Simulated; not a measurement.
# AlFH6Si: what the fields show

The calculation's input:

```
crystal:
  periodic: [false, false, false]
  atoms:
    - {symbol: Al, position_ang: [-0.976571, -0.373839, -1.152981]}
    - {symbol: F, position_ang: [-0.815113, -0.651189, 0.639269]}
    - {symbol: H, position_ang: [-0.748681, -1.724775, -1.936664]}
    - {symbol: H, position_ang: [-2.086587, 0.703749, -1.459481]}
    - {symbol: Si, position_ang: [0.770910, 0.272235, 0.909538]}
    - {symbol: H, position_ang: [0.520588, 0.359738, -0.799856]}
    - {symbol: H, position_ang: [2.194919, 0.186349, 0.476240]}
    - {symbol: H, position_ang: [0.794968, -0.445655, 2.214380]}
    - {symbol: H, position_ang: [0.345367, 1.673487, 1.109455]}
basis:
  gaussian: {orbitals: def2-TZVPP}
hamiltonian: {xc: pbe0, dispersion: d4}
output: {orbitals: {seedname: orbitals}}
```

Launched as:

```sh
dft run in.yaml --threads 2 --pin off --events-out ev --progress --plain --max-ram 4352MiB
```

A transition-state structure; geometry: PBE0-D4/def2-TZVP.

All numbers below come from RKS PBE0-D4/def2-TZVPP.

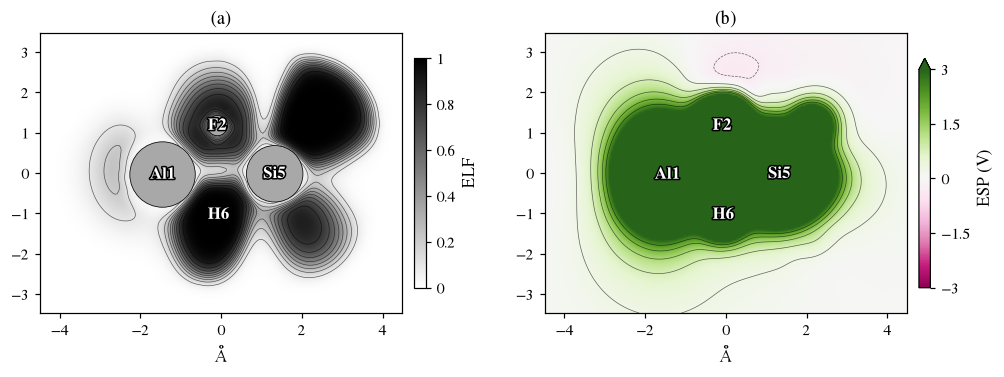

Figure 1. (a) ELF; (b) molecular electrostatic potential on the plane of atoms Al1, F2 and Si5. Grey discs cover the atomic cores in the ELF map.

Q: Read the bonding off the picture.

A:
- Atoms in the plane: Al, F, Si and H.
- Al–F (1.82 Å): the ELF peaks at about 0.85 in the valence shell of F, 0.6 Å from its nucleus, and is about 0.35 at the midpoint.
- Si–F (1.86 Å): the ELF peaks at about 0.85 in the valence shell of F, 0.5 Å from its nucleus, and is about 0.50 at the midpoint.
- Al–Si (2.78 Å): the ELF is about 0.20 at the midpoint.
- The ELF also peaks beside F2, away from the bonds: lone-pair regions.
- In this plane, outside the dense part of the molecule, the potential is most negative (−0.4 V) near F2.

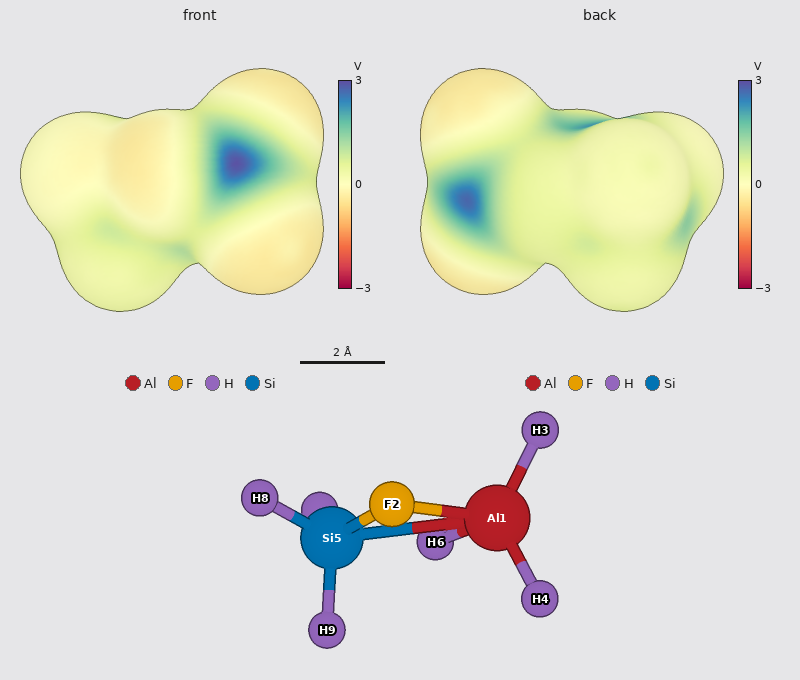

Figure 2. The molecular electrostatic potential painted on the density surface at 0.002 e/bohr³, seen from the front and from behind; red is negative and blue positive. The bare structure is drawn below in the same view.

Q: Where is the surface potential most negative and most positive?

A: The most negative region (about −0.4 V, or −9 kcal/mol for a unit charge) lies over F2, H3 and H4, the most positive (about +2.7 V, or +62 kcal/mol for a unit charge) over Al1.

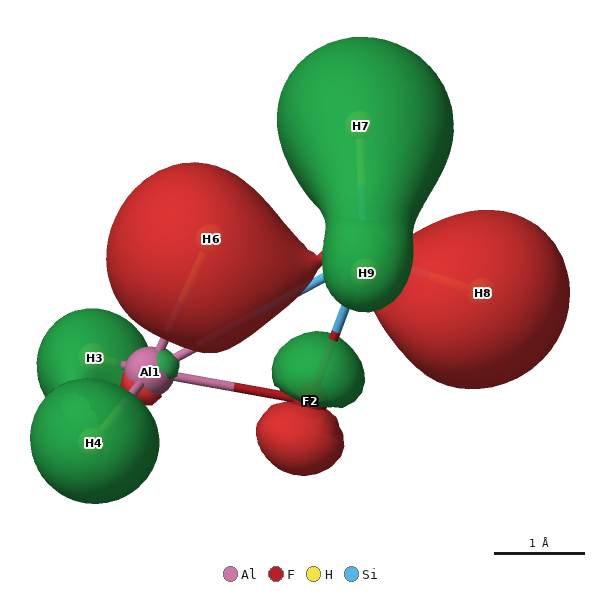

Figure 3. One frontier orbital at ±0.1 Å⁻³ᐟ² (green and red are the two phases), seen at an oblique angle.

Q: Which orbital is it: HOMO or LUMO?

A: The HOMO, at −8.35 eV. By Hirshfeld shares it lies mainly on Si5 (about 25 %), H7 (about 15 %), H8 (about 15 %), H6 (about 15 %) and Al1 (about 10 %).

The PBE0-D4/def2-TZVPP run behind this (9 atoms in its input) took 3.1 s of wall time on 2 threads of Arm Neoverse V1. The host was shared with other jobs. The program was a development build.
